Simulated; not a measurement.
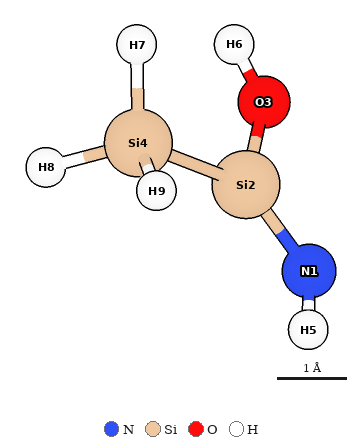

The input geometry (ball-and-stick view, seen at a tilt; atoms are numbered from 1 in the order of the input).

# Geometry relaxation of Si$_{2}$NH$_{5}$O

- system: Si$_{2}$NH$_{5}$O, SMILES N=[Si](O)[SiH3]
- method: RKS BHLYP-D4/STO-3G

It belongs to a series of runs on one base structure; here: start relaxed.

### Input
```yaml
crystal:
  periodic: [false, false, false]
  atoms:
    - { symbol: "N", position_ang: [0.52468, 1.62272, -1.67772] }
    - { symbol: Si, position_ang: [0.46566, 0.63576, -0.39732] }
    - { symbol: O, position_ang: [1.74911, 0.90566, 0.55973] }
    - { symbol: Si, position_ang: [-0.87302, -1.01379, 0.48794] }
    - { symbol: H, position_ang: [-0.18147, 1.61587, -2.39812] }
    - { symbol: H, position_ang: [1.91858, 0.4393, 1.37272] }
    - { symbol: H, position_ang: [-0.14892, -2.02449, 1.28311] }
    - { symbol: H, position_ang: [-1.90762, -0.44908, 1.36911] }
    - { symbol: H, position_ang: [-1.547, -1.73195, -0.59945] }
basis:
  gaussian: { orbitals: STO-3G }
hamiltonian:
  xc: bhlyp
  dispersion: d4
relax:
  f_tol: 0.02
  max_steps: 40
```

Machine: 1 CPU thread, shared host.

Run as:
```bash
dft run input.yaml --threads 1 --pin off --max-ram 2048MiB --backend cpu --events-out ev --progress --plain --runs-dir out
```

### What the program printed
```
Error: YAML parse error: error: line 16 column 7: hamiltonian.xc: unknown variant `bhlyp`, expected one of `lda`, `lda-pw`, `pw92`, `pbe`, `pbesol`, `rpbe`, `revpbe`, `blyp`, `pbe0`, `revpbe0`, `b3lyp`, `b3lyp5`, `hse06`, `wpbeh`, `hiss`, `lc_wpbe`, `cam_b3lyp`, `hf`, `r2scan`, `r2scanh`, `r2scan0`, `r2scan50`
  --> <input>:16:7
   |
14 |   gaussian: { orbitals: STO-3G }
15 | hamiltonian:
16 |   xc: bhlyp
   |       ^ hamiltonian.xc: unknown variant `bhlyp`, expected one of `lda`, `lda-pw`, `pw92`, `pbe`, `pbesol`, `rpbe`, `revpbe`, `blyp`, `pbe0`, `revpbe0`, `b3lyp`, `b3lyp5`, `hse06`, `wpbeh`, `hiss`, `lc_wpbe`, `cam_b3lyp`, `hf`, `r2scan`, `r2scanh`, `r2scan0`, `r2scan50`
17 |   dispersion: d4
18 | relax:
   |
```

### What the run reported

| quantity | value |
| --- | --- |
| outcome | refused by the program |

### Diagnosis

The program refused the input: “YAML parse error: error: line 16 column 7: hamiltonian.xc: unknown variant `bhlyp`, expected one of `lda`, `lda-pw`, `pw92`, `pbe`, `pbesol`, `rpbe`, `revpbe`, `blyp`, `pbe0`, `revpbe0`, `b3lyp`, `b3lyp5`, `hse06`, `wpbeh`, `hiss`, `lc_wpbe`, `cam_b3lyp`, `hf`, `r2scan`, `r2scanh`, `r2scan0`, `r2scan50` --> …”

The BHLYP-D4/STO-3G relaxation behind this (9 atoms in its input) lasted 0.02 s of wall time on one thread (processor not recorded). The program was a development build.
